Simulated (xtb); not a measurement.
# CH4FNSSi: geometry relaxation (part 1 of 3)

System: CH4FNSSi, SMILES F[Si]1(S)CN1.
Method: GFN2-xTB (xtb 6.7.1 later snapshot).

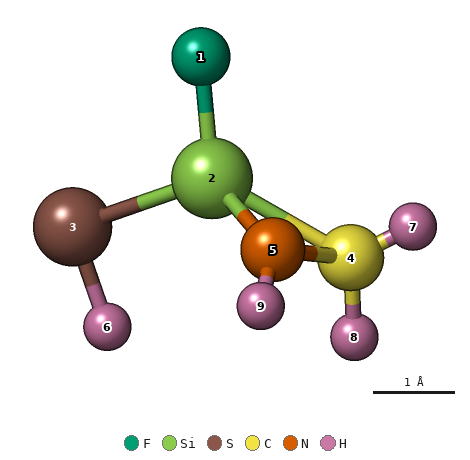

**Figure 1.** The input geometry (ball-and-stick view, seen at a tilt; atoms are numbered from 1 in the order of the input).

The input (mol.xyz)
```
9
start
F      0.91264    -1.88184     1.06131
Si     0.51075    -0.52372     0.50132
S      2.19486     0.74317     0.87526
C     -0.74803    -0.24197    -1.00732
N     -1.10128    -0.05572     0.53662
H      1.74802     1.74897     0.12331
H     -1.12920    -0.88856    -1.43846
H     -0.73288     0.68094    -1.56003
H     -1.69477     0.60863     0.89346
```

File detailed.inp
```
$opt
   hessian=old
$end
```

Command:
```bash
xtb mol.xyz -u 0 --gfn 2 -I detailed.inp --opt normal > run.log
```

Log
```
* xtb version 6.7.1
   ID    Z sym.   atoms
    1    9 F      1
    2   14 Si     2
    3   16 S      3
    4    6 C      4
    5    7 N      5
    6    1 H      6-9

           -------------------------------------------------
          |                Calculation Setup                |
           -------------------------------------------------

          program call               : xtb mol.xyz -u 0 --gfn 2 -I detailed.inp --opt normal
          coordinate file            : mol.xyz
          omp threads                :                     1

           -------------------------------------------------
          |                 G F N 2 - x T B                 |
           -------------------------------------------------

      * Hamiltonian:
        H0-scaling (s, p, d)           1.850000    2.230000    2.230000
        zeta-weighting                 0.500000
      * Dispersion:
        s8                             2.700000
        a1                             0.520000
        a2                             5.000000
        s9                             5.000000
      * Repulsion:
        kExp                           1.500000    1.000000
        rExp                           1.000000
      * Coulomb:
        alpha                          2.000000
        third order                    shell-resolved
        anisotropic                    true
        a3                             3.000000
        a5                             4.000000
        cn-shift                       1.200000
        cn-exp                         4.000000
        max-rad                        5.000000

          ...................................................
          :                      SETUP                      :
          :.................................................:
          :  # basis functions                  36          :
          :  # atomic orbitals                  34          :
          :  # shells                           16          :
          :  # electrons                        30          :
          :  max. iterations                   250          :
          :  Hamiltonian                  GFN2-xTB          :
          :  restarted?                      false          :
          :  GBSA solvation                  false          :
          :  PC potential                    false          :
          :  electronic temp.          300.0000000     K    :
          :  accuracy                    1.0000000          :
          :  -> integral cutoff          0.2500000E+02      :
          :  -> integral neglect         0.1000000E-07      :
          :  -> SCF convergence          0.1000000E-05 Eh   :
          :  -> wf. convergence          0.1000000E-03 e    :
          :  Broyden damping             0.4000000          :
          :  net charge                          0          :
          :  unpaired electrons                  0          :
          ...................................................

 iter      E             dE          RMSdq      gap      omega  full diag
   1    -16.9012302 -0.169012E+02  0.665E+00    4.36       0.0  T
   2    -16.9471488 -0.459186E-01  0.396E+00    4.06       1.0  T
   3    -16.9613848 -0.142361E-01  0.226E+00    4.52       1.0  T
   4    -16.9799566 -0.185718E-01  0.111E+00    4.17       1.0  T
   5    -16.9847328 -0.477625E-02  0.433E-01    4.25       1.0  T
   6    -16.9847982 -0.654086E-04  0.173E-01    4.23       1.0  T
   7    -16.9848336 -0.353793E-04  0.878E-02    4.23       1.0  T
   8    -16.9848362 -0.259784E-05  0.298E-02    4.24       1.1  T
   9    -16.9848364 -0.217449E-06  0.874E-03    4.24       3.8  T
  10    -16.9848365 -0.274110E-07  0.398E-03    4.24       8.4  T
  11    -16.9848364  0.412960E-07  0.291E-03    4.24      11.4  T
  12    -16.9848365 -0.476227E-07  0.637E-04    4.24      52.3  T
  13    -16.9848365 -0.571323E-09  0.289E-04    4.24     115.3  T

   *** convergence criteria satisfied after 13 iterations ***

         #    Occupation            Energy/Eh            Energy/eV
      -------------------------------------------------------------
         1        2.0000           -0.8868911             -24.1335
       ...           ...                  ...                  ...
         9        2.0000           -0.5017879             -13.6543
        10        2.0000           -0.4999494             -13.6043
        11        2.0000           -0.4870831             -13.2542
        12        2.0000           -0.4462476             -12.1430
        13        2.0000           -0.4037364             -10.9862
        14        2.0000           -0.4001780             -10.8894
        15        2.0000           -0.3730450             -10.1511 (HOMO)
        16                         -0.2173637              -5.9148 (LUMO)
        17                         -0.1884748              -5.1287
        18                         -0.1594413              -4.3386
        19                         -0.1257901              -3.4229
        20                         -0.1030873              -2.8051
       ...                                ...                  ...
        34                          1.1531159              31.3779
      -------------------------------------------------------------
                  HL-Gap            0.1556812 Eh            4.2363 eV
             Fermi-level           -0.2952044 Eh           -8.0329 eV

 SCC (total)                   0 d,  0 h,  0 min,  0.006 sec
 SCC setup                      ...        0 min,  0.000 sec (  1.168%)
 Dispersion                     ...        0 min,  0.000 sec (  0.650%)
 classical contributions        ...        0 min,  0.000 sec (  0.117%)
 integral evaluation            ...        0 min,  0.001 sec ( 13.293%)
 iterations                     ...        0 min,  0.004 sec ( 60.564%)
 molecular gradient             ...        0 min,  0.001 sec ( 23.031%)
 printout                       ...        0 min,  0.000 sec (  0.968%)

         :::::::::::::::::::::::::::::::::::::::::::::::::::::
         ::                     SUMMARY                     ::
         :::::::::::::::::::::::::::::::::::::::::::::::::::::
         :: total energy             -16.773390175515 Eh    ::
         :: gradient norm              0.446348349511 Eh/a0 ::
         :: HOMO-LUMO gap              4.236302093208 eV    ::
         ::.................................................::
         :: SCC energy               -16.984831023409 Eh    ::
         :: -> isotropic ES            0.038979672991 Eh    ::
         :: -> anisotropic ES          0.001997312895 Eh    ::
         :: -> anisotropic XC          0.004090407090 Eh    ::
         :: -> dispersion             -0.005787791034 Eh    ::
         :: repulsion energy           0.211440847894 Eh    ::
         :: add. restraining           0.000000000000 Eh    ::
         :: total charge               0.000000000000 e     ::
         :::::::::::::::::::::::::::::::::::::::::::::::::::::

      -----------------------------------------------------------
     |                   =====================                   |
     |                        A N C O P T                        |
     |                   =====================                   |
     |               Approximate Normal Coordinate               |
     |                Rational Function Optimizer                |
      -----------------------------------------------------------

          ...................................................
          :                      SETUP                      :
          :.................................................:
          :   optimization level            normal          :
          :   max. optcycles                   200          :
          :   ANC micro-cycles                  20          :
          :   degrees of freedom                21          :
          :.................................................:
          :   RF solver                   davidson          :
          :   write xtbopt.log                true          :
          :   linear?                        false          :
          :   energy convergence         0.5000000E-05 Eh   :
          :   grad. convergence          0.1000000E-02 Eh/α :
          :   maximum RF displ.          1.0000000          :
          :   Hlow (freq-cutoff)         0.1000000E-01      :
          :   Hmax (freq-cutoff)         5.0000000          :
          :   S6 in model hess.         20.0000000          :
          ...................................................

generating ANC from exact Hessian ...
Using Lindh-Hessian (1995)
 Shifting diagonal of input Hessian by    8.0891171554155379E-003
 Lowest  eigenvalues of input Hessian
    0.000000    0.000000    0.000000    0.000000    0.000000    0.000000
    0.010000    0.011309    0.014119    0.021240    0.039423    0.048103
    0.083580    0.098062    0.132959    0.185205    0.239469    0.315707
 Highest eigenvalues
    0.830993    0.977359    1.323118    1.688567    1.855997    2.317499

........................................................................
.............................. CYCLE    1 ..............................
........................................................................

 iter      E             dE          RMSdq      gap      omega  full diag
   1    -16.9848365 -0.169848E+02  0.618E-05    4.24       0.0  T
   2    -16.9848365 -0.547118E-12  0.412E-05    4.24     808.7  T
   3    -16.9848365 -0.339639E-11  0.311E-05    4.24    1072.2  T
     SCC iter.                  ...        0 min,  0.001 sec
     gradient                   ...        0 min,  0.001 sec
 * total energy  :   -16.7733902 Eh     change       -0.2732143E-09 Eh
   gradient norm :     0.4463483 Eh/α   predicted     0.0000000E+00 (-100.00%)
   displ. norm   :     0.2785304 α      lambda       -0.1092465E+00
   maximum displ.:     0.1921711 α      in ANC's #20, #14, #19, ...

........................................................................
.............................. CYCLE    2 ..............................
........................................................................

 iter      E             dE          RMSdq      gap      omega  full diag
   1    -16.9684956 -0.169685E+02  0.682E-01    4.36       0.0  T
   2    -16.9688454 -0.349798E-03  0.412E-01    4.40       1.0  T
   3    -16.9689025 -0.571366E-04  0.250E-01    4.37       1.0  T
   4    -16.9688325  0.699872E-04  0.163E-01    4.39       1.0  T
   5    -16.9689649 -0.132403E-03  0.510E-02    4.38       1.0  T
   6    -16.9689657 -0.834334E-06  0.294E-02    4.38       1.1  T
   7    -16.9689664 -0.642094E-06  0.127E-02    4.38       2.6  T
   8    -16.9689664 -0.343956E-07  0.456E-03    4.38       7.3  T
   9    -16.9689664 -0.628333E-08  0.127E-03    4.38      26.3  T
  10    -16.9689664 -0.552891E-09  0.467E-04    4.38      71.4  T
  11    -16.9689664 -0.873044E-10  0.161E-04    4.38     207.0  T
     SCC iter.                  ...        0 min,  0.003 sec
     gradient                   ...        0 min,  0.001 sec
 * total energy  :   -16.8283807 Eh     change       -0.5499054E-01 Eh
   gradient norm :     0.0832985 Eh/α   predicted    -0.5886090E-01 (   7.04%)
   displ. norm   :     0.1756812 α      lambda       -0.7071720E-02
   maximum displ.:     0.0971739 α      in ANC's #7, #4, #10, ...

........................................................................
.............................. CYCLE    3 ..............................
........................................................................

 iter      E             dE          RMSdq      gap      omega  full diag
   1    -16.9687681 -0.169688E+02  0.527E-01    4.41       0.0  T
   2    -16.9688950 -0.126933E-03  0.423E-01    4.43       1.0  T
   3    -16.9689106 -0.155765E-04  0.252E-01    4.41       1.0  T
   4    -16.9688494  0.612162E-04  0.145E-01    4.43       1.0  T
   5    -16.9689353 -0.858845E-04  0.537E-02    4.41       1.0  T
   6    -16.9689365 -0.120756E-05  0.242E-02    4.41       1.4  T
   7    -16.9689364  0.714365E-07  0.115E-02    4.41       2.9  T
   8    -16.9689366 -0.210578E-06  0.453E-03    4.41       7.4  T
   9    -16.9689366 -0.619148E-08  0.112E-03    4.41      29.8  T
  10    -16.9689366 -0.439357E-09  0.260E-04    4.41     128.1  T
  11    -16.9689366 -0.106368E-10  0.118E-04    4.41     282.9  T
     SCC iter.                  ...        0 min,  0.003 sec
     gradient                   ...        0 min,  0.001 sec
 * total energy  :   -16.8329523 Eh     change       -0.4571571E-02 Eh
   gradient norm :     0.0298610 Eh/α   predicted    -0.3644989E-02 ( -20.27%)
   displ. norm   :     0.0990362 α      lambda       -0.1262967E-02
   maximum displ.:     0.0509241 α      in ANC's #1, #7, #2, ...

........................................................................
.............................. CYCLE    4 ..............................
........................................................................

 iter      E             dE          RMSdq      gap      omega  full diag
   1    -16.9658091 -0.169658E+02  0.285E-01    4.35       0.0  T
   2    -16.9658384 -0.293577E-04  0.169E-01    4.36       1.0  T
   3    -16.9658327  0.571142E-05  0.951E-02    4.34       1.0  T
   4    -16.9658389 -0.615789E-05  0.713E-02    4.36       1.0  T
   5    -16.9658585 -0.196395E-04  0.182E-02    4.35       1.8  T
   6    -16.9658587 -0.173544E-06  0.100E-02    4.35       3.3  T
   7    -16.9658588 -0.694623E-07  0.232E-03    4.35      14.4  T
   8    -16.9658588 -0.549317E-08  0.109E-03    4.35      30.4  T
   9    -16.9658588 -0.349246E-09  0.416E-04    4.35      80.1  T
  10    -16.9658588 -0.624851E-10  0.108E-04    4.35     307.8  T
     SCC iter.                  ...        0 min,  0.003 sec
     gradient                   ...        0 min,  0.001 sec
 * total energy  :   -16.8336426 Eh     change       -0.6903459E-03 Eh
   gradient norm :     0.0102034 Eh/α   predicted    -0.6376787E-03 (  -7.63%)
   displ. norm   :     0.0834673 α      lambda       -0.2424787E-03
   maximum displ.:     0.0480460 α      in ANC's #3, #1, #2, ...

........................................................................
.............................. CYCLE    5 ..............................
........................................................................
```

Run time: the xtb run behind this (9 atoms in its input) took 0.09 s of wall time on one thread of Arm Neoverse V1. The host was shared with other jobs, which can slow a run.
